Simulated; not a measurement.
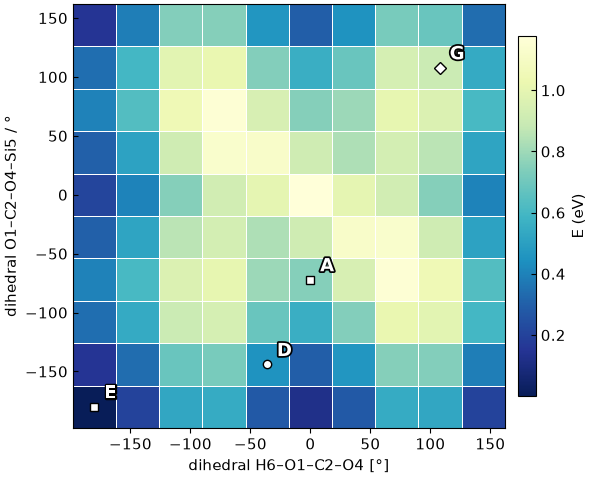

CH₄O₂SSi, SMILES OC(=S)O[SiH3]. First axis: dihedral H6–O1–C2–O4. Second axis: dihedral O1–C2–O4–Si5. Nothing is relaxed (all other coordinates rigid). Grid: 10 × 10 points; 53 points were computed and 47 follow by symmetry. All energies are given in eV relative to the relaxed molecule at the same level. Energies and slopes of some neighbouring points disagree (a jump in structure or state, or too coarse a mesh). Computed with an electronic-structure code, RKS r2SCAN0-D4/def2-SVP.

Drawn: one coloured cell a grid point, lettered points.

Question: Is A the lowest point of the computed grid?

Answer: No. A lies 0.75 eV above the lowest grid point, which is at dihedral H6–O1–C2–O4 = −180°, dihedral O1–C2–O4–Si5 = −180°.

Question: Rank the lettered points by energy, lowest first.

Answer: E (0.00 eV), D (0.45 eV), A (0.75 eV), G (0.90 eV).

Cost: the run behind this (9 atoms in its input) needed 5.1 min (wall time) on one thread of Intel Xeon Platinum 8488C (Sapphire Rapids). The host was shared, so the time is rough. The program was a development build.
